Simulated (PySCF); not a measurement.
**C4H7Al: core binding energies at several levels of theory**

Aim: compute the core binding energies of C4H7Al (`[AlH2][C@@H]1[C@H]2C[C@@H]12`) at several levels, and see how far they spread and what each costs.

Programs: PySCF 2.14.0, with density-fitted response routines of our own. Each step states its level of theory. These are calculated values for one molecule in the gas phase, unless marked as measured. Atoms count from 0, in the outputs and in this text.

### Step 1. Starting geometry

12 atoms, charge 0, multiplicity 1; geometry from: GFN2-xTB. The atoms were then displaced at random by about 0.01 Å, so the start is not that level's minimum.

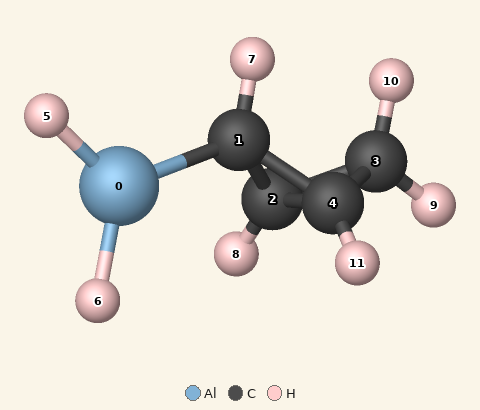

As it starts; aluminium light blue, carbon dark grey, hydrogen pink, atoms numbered.

### Step 2. Geometry optimisation at PBE0-D3(BJ)/def2-SVP

What the job is given:

```
{"job": {"xc": "PBE0", "basis": "def2-SVP", "d3": "d3bj", "grid": 1, "shake": 0.01, "kind": "geom"}, "charge": 0, "multiplicity": 1}
Al     2.169100    -0.440950    -0.640880
C      0.421280    -0.416120     0.329950
C     -0.880200    -0.276190    -0.468930
C     -1.680440     0.219920     0.661190
C     -0.400920     0.854630     0.351290
H      3.359390    -1.261530    -0.200830
H      2.365140     0.442980    -1.920210
H      0.338120    -1.022030     1.235290
H     -1.070040    -0.373170    -1.485990
H     -2.620740     0.762300     0.430730
H     -1.814700    -0.395530     1.566310
H     -0.146300     1.877410     0.133040
```

On the command line:

```bash
> OMP_NUM_THREADS=1 python probes_run.py task.json out
```

One launch serves the whole session: the jobs run in the order shown.

What it wrote:

```text
step   0  E = -398.47190346  max force = 0.045763
step   1  E = -398.47847889  max force = 0.008739
step   2  E = -398.47922217  max force = 0.002270
step   3  E = -398.47936210  max force = 0.002222
step   4  E = -398.47944010  max force = 0.001434
step   5  E = -398.47947497  max force = 0.000532
step   6  E = -398.47947965  max force = 0.000332
optimisation converged
```

Run time: 22 s. Hardware: 1 thread of Arm Neoverse V2, shared host; peak memory 0.45 GiB.

Relaxation path:

```
step  energy from step 0 (eV)  largest force component (eV/Å)
   0                   0.0000                          2.3532
   1                  -0.1789                          0.4494
   2                  -0.1992                          0.1167
   3                  -0.2030                          0.1143
   4                  -0.2051                          0.0737
   5                  -0.2060                          0.0274
   6                  -0.2062                          0.0171
```

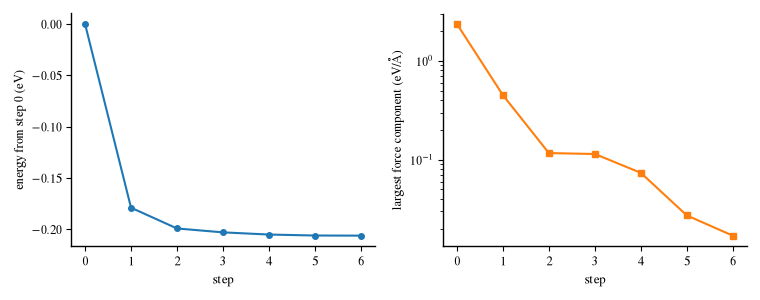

Energy and force, step by step.

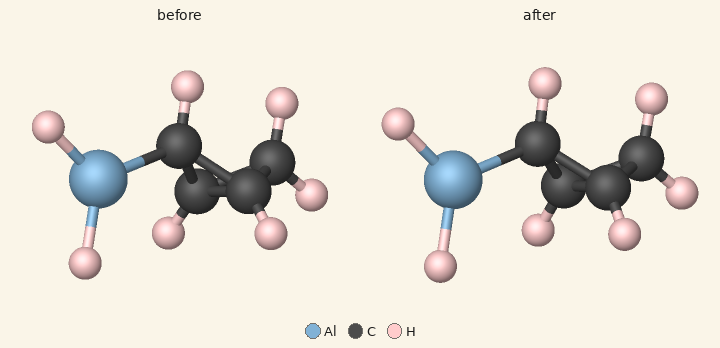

The geometry before (left) and after (right).

Distances of close pairs at the start and the end, largest changes first:

```
  bond  before (Å)  after (Å)  change (Å)
Al0–H5       1.511      1.591      +0.079
 C2–H8       1.039      1.090      +0.050
Al0–C1       2.000      1.952      -0.048
 C3–C4       1.462      1.494      +0.032
Al0–H6       1.567      1.594      +0.027
 C1–C2       1.534      1.509      -0.024
 C2–C3       1.471      1.494      +0.023
C4–H11       1.076      1.089      +0.013
```

The final coordinates are the input of the step that follows.

```
                         at the end point                 value
  point group (found at 0.08 Å tolerance)                    Cs
rotational constants (GHz, main isotopes)  15.112, 2.212, 2.207
                        dipole moment (D)                  0.74
```

### Step 3. Core holes by ΔSCF: SCAN, X2C

What the job is given:

```
{"job": {"kind": "xps"}, "charge": 0, "multiplicity": 1}
Al     2.048073    -0.581771    -0.804187
C      0.444294    -0.448413     0.300076
C     -0.899362    -0.241356    -0.355873
C     -1.628805     0.354347     0.804385
C     -0.291508     0.867872     0.381567
H      3.255305    -1.523057    -0.371858
H      2.127464     0.274397    -2.146524
H      0.422942    -1.051940     1.225248
H     -1.192528    -0.304855    -1.403273
H     -2.500941     0.980433     0.579629
H     -1.709401    -0.222943     1.737995
H     -0.003110     1.860893     0.038649
```

Level: delta-SCF UKS SCAN, pcX-2 on the ionised atom, pcseg-1 elsewhere, spin-free X2C.

What it wrote:

```text
ground state, core basis on atom 0 (Al), 151 functions
  cycle   1  E = -399.30658870  |g| = 4.50e-01
  cycle   2  E = -399.23259754  |g| = 6.80e-01
  cycle   3  E = -399.36495342  |g| = 5.64e-02
  cycle   4  E = -399.36580487  |g| = 2.63e-02
  cycle   5  E = -399.36596775  |g| = 8.56e-03
  cycle   6  E = -399.36598809  |g| = 1.24e-03
  cycle   7  E = -399.36598656  |g| = 6.26e-04
  cycle   8  E = -399.36598674  |g| = 2.55e-04
  E(ground) = -399.36824444 Eh
hole in Al 1s of atom 0
  cycle   1  E = -340.78409354  |g| = 3.97e+00
  cycle   2  E = -339.99693020  |g| = 2.26e+00
  cycle   3  E = -338.19491368  |g| = 1.78e+00
  cycle   4  E = -341.66487016  |g| = 4.35e-01
  cycle   5  E = -341.76734321  |g| = 1.44e-01
  cycle   6  E = -341.78200688  |g| = 3.16e-02
  cycle   7  E = -341.78255462  |g| = 1.43e-02
  cycle   8  E = -341.78264788  |g| = 4.52e-03
  cycle   9  E = -341.78265960  |g| = 1.07e-03
  cycle  10  E = -341.78266154  |g| = 3.73e-04
  E(ion) = -341.78885985 Eh   <S^2> = 0.7522   hole on atom = 1.000   binding energy = 1566.815 eV
hole in Al 2p of atom 0
  cycle   1  E = -396.11787742  |g| = 1.06e+00
  cycle   2  E = -395.11686678  |g| = 1.31e+00
  cycle   3  E = -396.10734635  |g| = 6.55e-01
  cycle   4  E = -396.37040378  |g| = 1.36e-01
  cycle   5  E = -396.38895109  |g| = 6.38e-02
  cycle   6  E = -396.39063025  |g| = 3.51e-02
  cycle   7  E = -396.39124266  |g| = 9.70e-03
  cycle   8  E = -396.39128940  |g| = 4.10e-03
  cycle   9  E = -396.39129930  |g| = 1.22e-03
  cycle  10  E = -396.39129988  |g| = 2.69e-04
  E(ion) = -396.40064244 Eh   <S^2> = 0.7535   hole on atom = 1.003   binding energy = 80.753 eV
  2p3/2 = 80.247 eV   2p1/2 = 80.847 eV
ground state, core basis on atom 1 (C), 140 functions
  cycle   1  E = -399.29934244  |g| = 5.87e-02
  cycle   2  E = -399.29932453  |g| = 2.04e-02
  cycle   3  E = -399.29929940  |g| = 2.26e-02
  cycle   4  E = -399.29942694  |g| = 2.20e-03
  cycle   5  E = -399.29942784  |g| = 6.31e-04
  cycle   6  E = -399.29942813  |g| = 8.60e-05
  E(ground) = -399.33818256 Eh
hole in C 1s of atom 1
  cycle   1  E = -388.05493862  |g| = 1.52e+00
  cycle   2  E = -387.11422868  |g| = 2.00e+00
  cycle   3  E = -388.57786293  |g| = 3.78e-01
  cycle   4  E = -388.62812718  |g| = 1.59e-01
  cycle   5  E = -388.63986272  |g| = 5.13e-02
  cycle   6  E = -388.64114238  |g| = 6.03e-03
  cycle   7  E = -388.64116926  |g| = 2.61e-03
  cycle   8  E = -388.64117251  |g| = 1.64e-03
  cycle   9  E = -388.64117567  |g| = 1.01e-03
  cycle  10  E = -388.64117570  |g| = 3.11e-04
  E(ion) = -388.67909726 Eh   <S^2> = 0.7708   hole on atom = 1.000   binding energy = 290.048 eV
ground state, core basis on atom 2 (C), 140 functions
  cycle   1  E = -399.29920625  |g| = 5.75e-02
  cycle   2  E = -399.29916735  |g| = 1.95e-02
  cycle   3  E = -399.29910255  |g| = 2.51e-02
  cycle   4  E = -399.29925935  |g| = 2.47e-03
  cycle   5  E = -399.29925931  |g| = 6.64e-04
  cycle   6  E = -399.29925943  |g| = 7.37e-05
  E(ground) = -399.33814244 Eh
hole in C 1s of atom 2
  cycle   1  E = -388.03537987  |g| = 1.52e+00
  cycle   2  E = -387.01227532  |g| = 2.07e+00
  cycle   3  E = -388.54831612  |g| = 3.99e-01
  cycle   4  E = -388.60288856  |g| = 1.72e-01
  cycle   5  E = -388.61513620  |g| = 6.79e-02
  cycle   6  E = -388.61739350  |g| = 1.15e-02
  cycle   7  E = -388.61745587  |g| = 7.40e-03
  cycle   8  E = -388.61749093  |g| = 2.61e-03
  cycle   9  E = -388.61749686  |g| = 1.21e-03
  cycle  10  E = -388.61749963  |g| = 6.21e-04
  cycle  11  E = -388.61749952  |g| = 2.44e-04
  E(ion) = -388.65540916 Eh   <S^2> = 0.7755   hole on atom = 1.000   binding energy = 290.692 eV
ground state, core basis on atom 3 (C), 140 functions
  cycle   1  E = -399.29802568  |g| = 5.79e-02
  cycle   2  E = -399.29793112  |g| = 2.62e-02
  cycle   3  E = -399.29790324  |g| = 2.80e-02
  cycle   4  E = -399.29810206  |g| = 3.18e-03
  cycle   5  E = -399.29810531  |g| = 4.50e-04
  E(ground) = -399.33683041 Eh
hole in C 1s of atom 3
  cycle   1  E = -388.03895754  |g| = 1.51e+00
  cycle   2  E = -386.49022807  |g| = 2.15e+00
  cycle   3  E = -388.48574968  |g| = 4.74e-01
  cycle   4  E = -388.58030545  |g| = 2.41e-01
  cycle   5  E = -388.60671551  |g| = 8.64e-02
  cycle   6  E = -388.61007277  |g| = 1.33e-02
  cycle   7  E = -388.61016321  |g| = 8.71e-03
  cycle   8  E = -388.61020786  |g| = 3.71e-03
  cycle   9  E = -388.61021709  |g| = 1.61e-03
  cycle  10  E = -388.61022014  |g| = 5.82e-04
  cycle  11  E = -388.61022011  |g| = 4.19e-04
  E(ion) = -388.64787506 Eh   <S^2> = 0.7705   hole on atom = 1.000   binding energy = 290.861 eV
```

It took 21 s on 1 thread of Arm Neoverse V2, shared host; peak memory 0.47 GiB.

Binding energies by hole, beside the orbital energy of the ground state; the difference holds orbital relaxation and, for a density functional, its self-interaction error:

```
       hole  stands for                 environment  ΔSCF (eV; 2p as the shell's mean)  −ε (eV)   ⟨S²⟩
Al1s on Al0         Al0  aluminium bonded to C, 2 H                            1566.81   1518.0  0.752
Al2p on Al0         Al0  aluminium bonded to C, 2 H                              80.45     70.6  0.753
  C1s on C1          C1  three-membered-ring carbon                             290.05    273.6  0.771
  C1s on C2      C2, C4  three-membered-ring carbon                             290.69    274.2  0.776
  C1s on C3          C3  three-membered-ring carbon                             290.86    274.0  0.770
```

Each hole run stands for the others of its class of like atoms.

With the spin-orbit splitting: Al0 2p3/2 80.25, 2p1/2 80.85 eV. The table gives each 2p level as the mean over the whole 2p shell (two parts 2p3/2, one part 2p1/2), which differs a little from the single hole in the log.

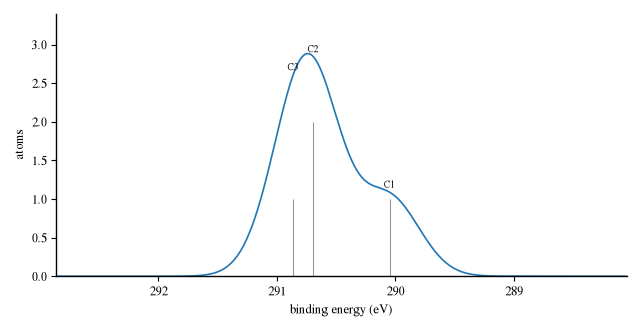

The C1s photoelectron lines, weighted by the number of atoms. Lines are broadened to a width of 0.60 eV (Gaussian).

### Step 4. Core-electron binding energies: B3LYP, X2C

Settings changed since step 3:

```diff
@@ -1,2 +1,2 @@
-{"job": {"kind": "xps"}, "charge": 0, "multiplicity": 1}
+{"job": {"kind": "xps", "xc": "B3LYP"}, "charge": 0, "multiplicity": 1}
 Al     2.048073    -0.581771    -0.804187
```

With the program's defaults for keys left out, this is: delta-SCF UKS B3LYP, pcX-2 on the ionised atom, pcseg-1 elsewhere, spin-free X2C.

What it wrote:

```text
ground state, core basis on atom 0 (Al), 151 functions
  cycle   1  E = -399.42993419  |g| = 3.58e-01
  cycle   2  E = -399.40475006  |g| = 4.81e-01
  cycle   3  E = -399.46746358  |g| = 3.94e-02
  cycle   4  E = -399.46783516  |g| = 1.77e-02
  cycle   5  E = -399.46790096  |g| = 5.71e-03
  cycle   6  E = -399.46790826  |g| = 9.63e-04
  cycle   7  E = -399.46790857  |g| = 2.06e-04
  E(ground) = -399.46814721 Eh
hole in Al 1s of atom 0
  cycle   1  E = -340.91333317  |g| = 4.02e+00
  cycle   2  E = -340.19955977  |g| = 2.21e+00
  cycle   3  E = -341.14691824  |g| = 1.10e+00
  cycle   4  E = -341.88623182  |g| = 2.67e-01
  cycle   5  E = -341.92103999  |g| = 1.13e-01
  cycle   6  E = -341.92675125  |g| = 4.34e-02
  cycle   7  E = -341.92764598  |g| = 1.07e-02
  cycle   8  E = -341.92771007  |g| = 2.84e-03
  cycle   9  E = -341.92771318  |g| = 1.04e-03
  cycle  10  E = -341.92771397  |g| = 1.41e-04
  E(ion) = -341.92794673 Eh   <S^2> = 0.7518   hole on atom = 1.000   binding energy = 1565.749 eV
hole in Al 2p of atom 0
  cycle   1  E = -396.22831936  |g| = 1.07e+00
  cycle   2  E = -395.28174816  |g| = 1.28e+00
  cycle   3  E = -396.24181189  |g| = 6.31e-01
  cycle   4  E = -396.47682101  |g| = 1.43e-01
  cycle   5  E = -396.49808839  |g| = 5.24e-02
  cycle   6  E = -396.49920734  |g| = 2.59e-02
  cycle   7  E = -396.49952166  |g| = 7.36e-03
  cycle   8  E = -396.49955117  |g| = 2.13e-03
  cycle   9  E = -396.49955416  |g| = 7.43e-04
  cycle  10  E = -396.49955377  |g| = 1.89e-04
  E(ion) = -396.49979516 Eh   <S^2> = 0.7522   hole on atom = 1.003   binding energy = 80.773 eV
  2p3/2 = 80.455 eV   2p1/2 = 80.925 eV
ground state, core basis on atom 1 (C), 140 functions
  cycle   1  E = -399.42762129  |g| = 4.41e-02
  cycle   2  E = -399.42757941  |g| = 2.31e-02
  cycle   3  E = -399.42762857  |g| = 1.87e-02
  cycle   4  E = -399.42771730  |g| = 1.27e-03
  cycle   5  E = -399.42771744  |g| = 2.13e-04
  E(ground) = -399.42769455 Eh
hole in C 1s of atom 1
  cycle   1  E = -388.18832124  |g| = 1.52e+00
  cycle   2  E = -387.42275914  |g| = 1.92e+00
  cycle   3  E = -388.72630943  |g| = 3.02e-01
  cycle   4  E = -388.75954503  |g| = 1.16e-01
  cycle   5  E = -388.76576267  |g| = 3.07e-02
  cycle   6  E = -388.76623772  |g| = 2.63e-03
  cycle   7  E = -388.76624483  |g| = 1.10e-03
  cycle   8  E = -388.76624593  |g| = 7.26e-04
  cycle   9  E = -388.76624597  |g| = 2.80e-04
  E(ion) = -388.76615121 Eh   <S^2> = 0.7612   hole on atom = 1.000   binding energy = 290.115 eV
ground state, core basis on atom 2 (C), 140 functions
  cycle   1  E = -399.42737112  |g| = 4.54e-02
  cycle   2  E = -399.42726151  |g| = 2.99e-02
  cycle   3  E = -399.42738741  |g| = 1.87e-02
  cycle   4  E = -399.42747387  |g| = 1.74e-03
  cycle   5  E = -399.42747386  |g| = 3.93e-04
  E(ground) = -399.42724247 Eh
hole in C 1s of atom 2
  cycle   1  E = -388.16764379  |g| = 1.53e+00
  cycle   2  E = -387.33714702  |g| = 1.98e+00
  cycle   3  E = -388.69781460  |g| = 3.21e-01
  cycle   4  E = -388.73416117  |g| = 1.27e-01
  cycle   5  E = -388.74118655  |g| = 4.11e-02
  cycle   6  E = -388.74200899  |g| = 5.48e-03
  cycle   7  E = -388.74202510  |g| = 2.78e-03
  cycle   8  E = -388.74202935  |g| = 8.64e-04
  cycle   9  E = -388.74203145  |g| = 2.94e-04
  E(ion) = -388.74181101 Eh   <S^2> = 0.7618   hole on atom = 1.000   binding energy = 290.765 eV
ground state, core basis on atom 3 (C), 140 functions
  cycle   1  E = -399.42653253  |g| = 4.31e-02
  cycle   2  E = -399.42649055  |g| = 2.05e-02
  cycle   3  E = -399.42652125  |g| = 1.66e-02
  cycle   4  E = -399.42658773  |g| = 1.34e-03
  cycle   5  E = -399.42658728  |g| = 2.24e-04
  E(ground) = -399.42661483 Eh
hole in C 1s of atom 3
  cycle   1  E = -388.17087180  |g| = 1.52e+00
  cycle   2  E = -387.52022582  |g| = 1.85e+00
  cycle   3  E = -388.69632065  |g| = 2.96e-01
  cycle   4  E = -388.72543708  |g| = 1.28e-01
  cycle   5  E = -388.73354980  |g| = 3.25e-02
  cycle   6  E = -388.73407172  |g| = 4.26e-03
  cycle   7  E = -388.73408278  |g| = 2.35e-03
  cycle   8  E = -388.73408627  |g| = 9.48e-04
  cycle   9  E = -388.73408703  |g| = 2.74e-04
  E(ion) = -388.73409827 Eh   <S^2> = 0.7609   hole on atom = 1.000   binding energy = 290.958 eV
```

Wall time 23 s (1 thread of Arm Neoverse V2, shared host); peak memory 0.56 GiB.

Binding energies by hole, beside the orbital energy of the ground state; the difference holds orbital relaxation and, for a density functional, its self-interaction error:

```
       hole  stands for                 environment  ΔSCF (eV; 2p as the shell's mean)  −ε (eV)   ⟨S²⟩
Al1s on Al0         Al0  aluminium bonded to C, 2 H                            1565.75   1527.2  0.752
Al2p on Al0         Al0  aluminium bonded to C, 2 H                              80.61     72.8  0.752
  C1s on C1          C1  three-membered-ring carbon                             290.12    276.9  0.761
  C1s on C2      C2, C4  three-membered-ring carbon                             290.77    277.5  0.762
  C1s on C3          C3  three-membered-ring carbon                             290.96    277.4  0.761
```

Each hole run stands for the others of its class of like atoms.

With the spin-orbit splitting: Al0 2p3/2 80.45, 2p1/2 80.92 eV. The table gives each 2p level as the mean over the whole 2p shell (two parts 2p3/2, one part 2p1/2), which differs a little from the single hole in the log.

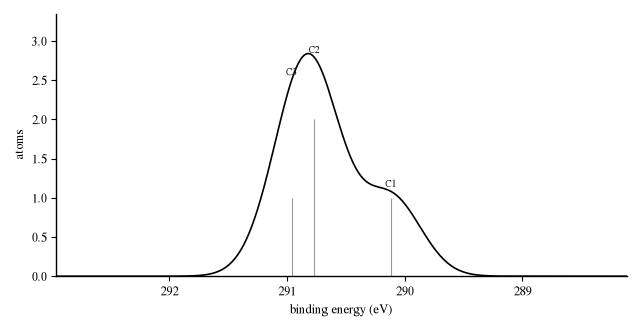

The C1s photoelectron lines, weighted by the number of atoms. Lines are broadened to a width of 0.60 eV (Gaussian).

### Step 5. Core-electron binding energies: PBE0, X2C

Settings changed since step 4:

```diff
@@ -1,2 +1,2 @@
-{"job": {"kind": "xps", "xc": "B3LYP"}, "charge": 0, "multiplicity": 1}
+{"job": {"kind": "xps", "xc": "PBE0"}, "charge": 0, "multiplicity": 1}
 Al     2.048073    -0.581771    -0.804187
```

Level: delta-SCF UKS PBE0, pcX-2 on the ionised atom, pcseg-1 elsewhere, spin-free X2C.

What it wrote:

```text
ground state, core basis on atom 0 (Al), 151 functions
  cycle   1  E = -399.10580107  |g| = 3.09e-01
  cycle   2  E = -399.09715022  |g| = 3.69e-01
  cycle   3  E = -399.13358398  |g| = 3.38e-02
  cycle   4  E = -399.13384779  |g| = 1.44e-02
  cycle   5  E = -399.13389093  |g| = 4.38e-03
  cycle   6  E = -399.13389581  |g| = 7.43e-04
  cycle   7  E = -399.13389579  |g| = 1.52e-04
  E(ground) = -399.13413696 Eh
hole in Al 1s of atom 0
  cycle   1  E = -340.60884427  |g| = 4.01e+00
  cycle   2  E = -340.02479761  |g| = 2.09e+00
  cycle   3  E = -340.90731912  |g| = 1.06e+00
  cycle   4  E = -341.58886065  |g| = 2.35e-01
  cycle   5  E = -341.61910618  |g| = 9.76e-02
  cycle   6  E = -341.62327316  |g| = 3.69e-02
  cycle   7  E = -341.62391486  |g| = 9.75e-03
  cycle   8  E = -341.62396771  |g| = 2.38e-03
  cycle   9  E = -341.62397106  |g| = 9.01e-04
  cycle  10  E = -341.62397173  |g| = 1.64e-04
  E(ion) = -341.62422756 Eh   <S^2> = 0.7519   hole on atom = 1.000   binding energy = 1564.924 eV
hole in Al 2p of atom 0
  cycle   1  E = -395.90561412  |g| = 1.07e+00
  cycle   2  E = -395.02497107  |g| = 1.22e+00
  cycle   3  E = -395.92815488  |g| = 6.19e-01
  cycle   4  E = -396.15163605  |g| = 1.51e-01
  cycle   5  E = -396.17460823  |g| = 5.26e-02
  cycle   6  E = -396.17592128  |g| = 2.30e-02
  cycle   7  E = -396.17616948  |g| = 7.16e-03
  cycle   8  E = -396.17619804  |g| = 1.95e-03
  cycle   9  E = -396.17620069  |g| = 8.37e-04
  cycle  10  E = -396.17620060  |g| = 2.44e-04
  E(ion) = -396.17645818 Eh   <S^2> = 0.7527   hole on atom = 1.003   binding energy = 80.483 eV
  2p3/2 = 80.164 eV   2p1/2 = 80.632 eV
ground state, core basis on atom 1 (C), 140 functions
  cycle   1  E = -399.09470346  |g| = 5.99e-02
  cycle   2  E = -399.09468216  |g| = 2.07e-02
  cycle   3  E = -399.09468022  |g| = 2.11e-02
  cycle   4  E = -399.09479309  |g| = 1.05e-03
  cycle   5  E = -399.09479325  |g| = 2.08e-04
  E(ground) = -399.09479191 Eh
hole in C 1s of atom 1
  cycle   1  E = -387.87294522  |g| = 1.52e+00
  cycle   2  E = -387.26844812  |g| = 1.80e+00
  cycle   3  E = -388.41258214  |g| = 2.92e-01
  cycle   4  E = -388.44510594  |g| = 1.02e-01
  cycle   5  E = -388.44991916  |g| = 2.65e-02
  cycle   6  E = -388.45027608  |g| = 2.82e-03
  cycle   7  E = -388.45028577  |g| = 1.19e-03
  cycle   8  E = -388.45028819  |g| = 5.08e-04
  cycle   9  E = -388.45028849  |g| = 3.42e-04
  E(ion) = -388.45020663 Eh   <S^2> = 0.7650   hole on atom = 1.000   binding energy = 289.654 eV
ground state, core basis on atom 2 (C), 140 functions
  cycle   1  E = -399.09454241  |g| = 6.15e-02
  cycle   2  E = -399.09445329  |g| = 2.95e-02
  cycle   3  E = -399.09452339  |g| = 2.40e-02
  cycle   4  E = -399.09466481  |g| = 1.44e-03
  cycle   5  E = -399.09466498  |g| = 3.78e-04
  E(ground) = -399.09446486 Eh
hole in C 1s of atom 2
  cycle   1  E = -387.85414566  |g| = 1.53e+00
  cycle   2  E = -387.18932248  |g| = 1.85e+00
  cycle   3  E = -388.38484630  |g| = 3.12e-01
  cycle   4  E = -388.42092503  |g| = 1.12e-01
  cycle   5  E = -388.42645530  |g| = 3.56e-02
  cycle   6  E = -388.42707575  |g| = 5.03e-03
  cycle   7  E = -388.42709279  |g| = 2.70e-03
  cycle   8  E = -388.42709845  |g| = 9.90e-04
  cycle   9  E = -388.42709893  |g| = 2.91e-04
  E(ion) = -388.42691413 Eh   <S^2> = 0.7658   hole on atom = 1.000   binding energy = 290.279 eV
ground state, core basis on atom 3 (C), 140 functions
  cycle   1  E = -399.09325310  |g| = 5.93e-02
  cycle   2  E = -399.09321355  |g| = 2.12e-02
  cycle   3  E = -399.09321598  |g| = 2.08e-02
  cycle   4  E = -399.09331984  |g| = 1.38e-03
  cycle   5  E = -399.09332012  |g| = 1.90e-04
  E(ground) = -399.09337632 Eh
hole in C 1s of atom 3
  cycle   1  E = -387.85803175  |g| = 1.52e+00
  cycle   2  E = -387.36267266  |g| = 1.72e+00
  cycle   3  E = -388.38475089  |g| = 2.85e-01
  cycle   4  E = -388.41359443  |g| = 1.09e-01
  cycle   5  E = -388.41951468  |g| = 2.75e-02
  cycle   6  E = -388.41989747  |g| = 4.01e-03
  cycle   7  E = -388.41990927  |g| = 2.27e-03
  cycle   8  E = -388.41991358  |g| = 1.05e-03
  cycle   9  E = -388.41991426  |g| = 2.86e-04
  E(ion) = -388.41995641 Eh   <S^2> = 0.7644   hole on atom = 1.000   binding energy = 290.439 eV
```

Wall time 22 s (1 thread of Arm Neoverse V2, shared host); peak memory 0.56 GiB.

Binding energies by hole, beside the orbital energy of the ground state; the difference holds orbital relaxation and, for a density functional, its self-interaction error:

```
       hole  stands for                 environment  ΔSCF (eV; 2p as the shell's mean)  −ε (eV)   ⟨S²⟩
Al1s on Al0         Al0  aluminium bonded to C, 2 H                            1564.92   1530.6  0.752
Al2p on Al0         Al0  aluminium bonded to C, 2 H                              80.32     73.4  0.753
  C1s on C1          C1  three-membered-ring carbon                             289.65    278.4  0.765
  C1s on C2      C2, C4  three-membered-ring carbon                             290.28    278.9  0.766
  C1s on C3          C3  three-membered-ring carbon                             290.44    278.7  0.764
```

Each hole run stands for the others of its class of like atoms.

With the spin-orbit splitting: Al0 2p3/2 80.16, 2p1/2 80.63 eV. The table gives each 2p level as the mean over the whole 2p shell (two parts 2p3/2, one part 2p1/2), which differs a little from the single hole in the log.

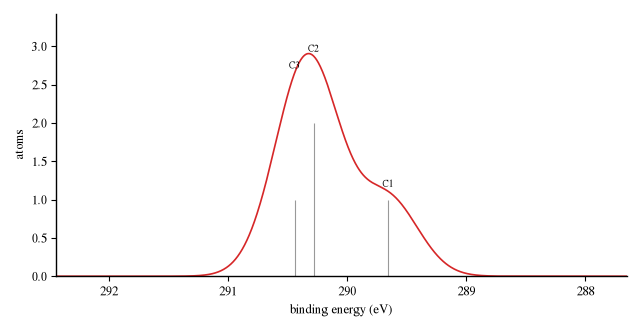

The C1s photoelectron lines, weighted by the number of atoms. Lines are broadened to a width of 0.60 eV (Gaussian).

(Part 1 of 3 ends here.)
